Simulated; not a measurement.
## CdTe: single-point calculation

- system: CdTe (Fm-3m, 2 atoms in the cell)
- method: DFT PBEsol, scalar-relativistic, plane waves, PAW, no spin polarisation

It belongs to a series of runs on one base structure; here: volume 26.997 Å³/atom.

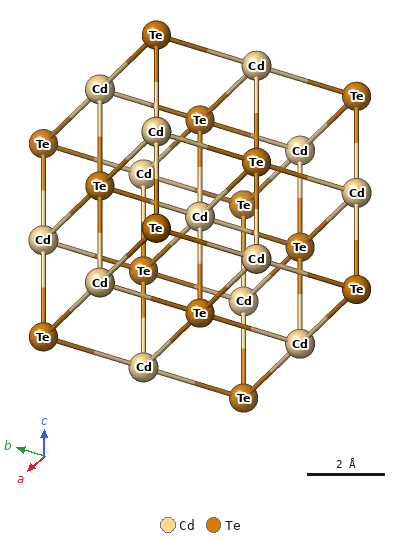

**Figure 1.** The input geometry (ball-and-stick view of the cell 4 times as large as that of the calculation, set on its symmetry axes, seen at an oblique angle).

### The input
```yaml
crystal:
  lattice:
    - [0.0, 2.9999035024, 2.9999035024]
    - [2.9999035024, 0.0, 2.9999035024]
    - [2.9999035024, 2.9999035024, 0.0]
  atoms:
    - { symbol: Cd, position: [0.5, 0.5, 0.5] }
    - { symbol: Te, position: [0.0, 0.0, 0.0] }
basis:
  ecutwfc: 420
  ecutrho_ratio: 4
kpoints:
  mp_grid: { grid: [10, 10, 10] }
hamiltonian:
  xc: pbesol
scf:
  occupations: { method: gaussian, width: 0.05 }
output:
  forces: true
  stress: true
  eigenvalues: true
```

Hardware: 8 threads of Arm Neoverse V1, 24 GiB of memory available, shared host.

Launch command:
```bash
dft run input.yaml --threads 8 --pin off --max-ram 15360MiB --backend cpu --events-out ev --progress --plain --runs-dir out
```

### What the program printed
```
Engine: dft, aarch64-unknown-linux-gnu
Pseudopotentials: kind: paw
Pseudopotential: Cd, paw, valence charge 20, recommended cutoff 420 eV (normal), Cd.paw
Pseudopotential: Te, paw, valence charge 16, recommended cutoff 420 eV (normal), Te.paw
Functional definition: PBEsol
  exchange = pbesol_x
  correlation = pbesol_c
Crystal: 2 atoms, lattice volume = 53.995 Å³
Basis set: ecut = 420 eV, 1067 PW (Γ), exchange–correlation on 60×60×60 points (8 copies of the dense FFT grid, shifted against one another)
Bands: 22, of which v1, the nominal top of the filled ones, is band 18 counted from 1 (17 counted from 0)
Symmetry: 48 space group operations
Space group: Fm-3m (ITA 225), of the structure as read, at distance tolerance 3.8e-5 Å
k-points: 47 of 1000
Non-local potential: Cd, projectors of the file, l = 0: 3, l = 1: 2, l = 2: 2, l = 3: 1
Non-local potential: Te, projectors of the file, l = 0: 2, l = 1: 2, l = 2: 2, l = 3: 2
PAW form: soft (Blöchl's): semilocal exchange-correlation on the pseudo side does not see the compensation charge
PAW frozen core: Cd, regenerated for the run's functional, and the local potential with it (the file was generated under x = pbe(κ = 0.804, μ = 0.2195149727645171), c = pbe(β = 0.06672455060314922))
PAW frozen core: Te, regenerated for the run's functional, and the local potential with it (the file was generated under x = pbe(κ = 0.804, μ = 0.2195149727645171), c = pbe(β = 0.06672455060314922))
PAW one-centre angular grid: Cd, 590 points (default); XC on 64 Gauss nodes
PAW one-centre angular grid: Te, 590 points (default); XC on 64 Gauss nodes
Initial density: superposition of atomic densities (neutral atoms: chi_scale 0, normalization atom), corrected by the library's trained network
Initial wavefunctions: pseudopotential atomic-orbital guess
Functional: x = pbesol(κ = 0.804, μ = 0.12345679012345678), c = pbesol(β = 0.046)
SCF iter   1: F=—  HF=-15086.106430 eV  |F-HF|=—  |Δ(HF+E_count)|=         —  Δρ=4.49e-3  dr2=1.15e-2  ethr=1.77e-3  ⟨swp⟩=5.9  Hψ=4773  notcnv=0
preconditioner: auto → none  [insulator: Δε(μ)=0.064 eV  Ē_g=11.523 eV  σ=0.050 eV  W_gap=0.57  n_scr=14 (ndim 8)  ℏωp=21.4 eV  f_vac=0.024  D(μ)=0.95/eV (n_scr^D=0)  ε∞_Penn≈4.5]
SCF iter   2: F=—  HF=-15086.102388 eV  |F-HF|=—  |Δ(HF+E_count)|=   4.04e-3  Δρ=1.07e-3  dr2=3.57e-4  ethr=3.19e-5  ⟨swp⟩=3.0  Hψ=2456  notcnv=0
preconditioner: auto → LDOS  [insulator: Δε(μ)=0.063 eV  Ē_g=11.563 eV  σ=0.050 eV  W_gap=0.57  n_scr=14 (ndim 8)  ℏωp=21.4 eV  f_vac=0.019  D(μ)=1.01/eV (n_scr^D=8)  ε∞_Penn≈4.4  β→1.0]
SCF iter   3: F=—  HF=-15086.102474 eV  |F-HF|=—  |Δ(HF+E_count)|=   8.57e-5  Δρ=3.44e-4  dr2=5.19e-5  ethr=9.91e-7  ⟨swp⟩=3.0  Hψ=2167  notcnv=0
SCF iter   4: F=—  HF=-15086.102466 eV  |F-HF|=—  |Δ(HF+E_count)|=   7.44e-6  Δρ=5.63e-5  dr2=9.78e-7  ethr=1.44e-7  ⟨swp⟩=2.0  Hψ=1457  notcnv=0
iter 5 did not close the SCF: its close was put off for the readings that it lacked (scf_convergence_deferred on its scf_iter line)
SCF iter   5: F=-15086.102466 eV  HF=-15086.102466 eV  |F-HF|=2.53e-8  |Δ(HF+E_count)|=   3.86e-8  Δρ=1.02e-5  dr2=5.19e-8  ethr=2.72e-9  ⟨swp⟩=2.0  Hψ=1807  notcnv=0
SCF iter   6: F=-15086.102466 eV  HF=-15086.102466 eV  |F-HF|=6.84e-10  |Δ(HF+E_count)|=   1.10e-9  Δρ=1.51e-6  dr2=3.76e-10  ethr=1.44e-10  ⟨swp⟩=2.8  Hψ=3815  notcnv=0
SCF 1 converged in 6 iterations: F = -15086.102466 eV  dr2 = 3.76e-10
  greatest PAW one-centre occupation: 1.000 electrons in one spin orbital (limit 2), on the Cd atom at site 0 (counted from 0), in its partial waves of l = 0
SCF converged after 6 iterations
Free energy (F): -15086.102466 eV
Harris-Foulkes:  -15086.102466 eV  (|F-HF|=6.84e-10)
Internal energy: -15086.101198 eV  (E = F + TS)
E sigma→0 (E₀):  -15086.101832 eV
Entropy (-TS):   -0.001268 eV (-0.634 meV/atom)
Fermi energy:    10.803087 eV
--- Per-component energies (eV) ---
  E_band       = -678.814408
  E_kinetic    = 686.202638
  E_local      = -4467.863056  (includes V_loc(G=0)·N_el)
  E_nonlocal   = -271.006204
  E_hartree    = 2310.018801
  E_xc         = -298.990902
  E_vxc        = -325.449392  (∫ρ·V_xc dr)
  E_paw        = -8599.027206  (= ΣΔE_a)
  E_vpaw       = -920.736678  (= ΣTr[D̂ρ^β])
  E_aug_tail   = -0.000210  (compensation charges beyond the density's cutoff)
  E_ewald      = -4446.151833
  E_core_change = 0.716775  (= ΣΔE_core)
  E_smearing   = -0.001268  (= −TS)
  E_closure    = 0.000000  (closes the sum)
  Σ components = -15086.102466   (vs F -15086.102466, Δ=0.00e0)
--- Forces (eV/Å), atoms counted from 1 ---
  atom   1  Cd     0.00000000    -0.00000000    -0.00000000
  atom   2  Te    -0.00000000     0.00000000    -0.00000000
  max |Σ_I F_I| component: 2.66e-28 eV/Å
--- Stress (GPa, compression-positive) ---
       -0.003452       0.000000      -0.000000
        0.000000      -0.003452      -0.000000
       -0.000000      -0.000000      -0.003452
  P = ⅓ Tr σ = -0.0035 GPa (-0.035 kbar)
--- Band table (eV; the first three rows and the last of 47) ---
  k-point 0: bands = ["-91.4983", "-52.5914", "-52.5914", "-52.5914", "-25.4494", "-25.4494", "-25.4425", "-25.4425", "-25.4425", "-1.1701", "2.4118", "2.4118", "2.4558", "2.4558", "2.4558", "10.2671", "10.2671", "10.2671", "11.2826", "17.9315", "17.9315", "17.9315"]
  k-point 1: bands = ["-91.4983", "-52.5914", "-52.5914", "-52.5914", "-25.4494", "-25.4494", "-25.4425", "-25.4424", "-25.4424", "-1.0826", "2.3960", "2.3960", "2.4514", "2.4633", "2.4633", "9.1753", "10.3045", "10.3045", "12.2816", "17.0547", "17.5984", "17.5984"]
  k-point 2: bands = ["-91.4983", "-52.5915", "-52.5914", "-52.5914", "-25.4492", "-25.4492", "-25.4423", "-25.4421", "-25.4421", "-0.8335", "2.3510", "2.3510", "2.4369", "2.4873", "2.4873", "7.7663", "10.4112", "10.4112", "13.2820", "16.2887", "16.5529", "16.5529"]
  k-point 46: bands = ["-91.4983", "-52.5916", "-52.5916", "-52.5915", "-25.4497", "-25.4484", "-25.4421", "-25.4411", "-25.4400", "-0.0863", "2.3438", "2.4315", "2.4992", "2.6013", "3.1906", "6.9891", "7.2306", "7.6361", "12.7169", "16.1457", "16.6193", "18.2978"]
```

### Key numbers

```tsv
quantity	value
outcome	converged
space group (tolerance 0.01 Å)	Fm-3m (225)
electrons treated	36
free energy	−15086.1025 eV
Fermi energy	10.803 eV
gap on the k-point mesh	none (metallic)
pressure	0.00 GPa
largest force (length of the vector)	under 0.001 eV/Å
wall time	0.65 s (CPU time 3.3 s)
peak memory	0.41 GiB
```
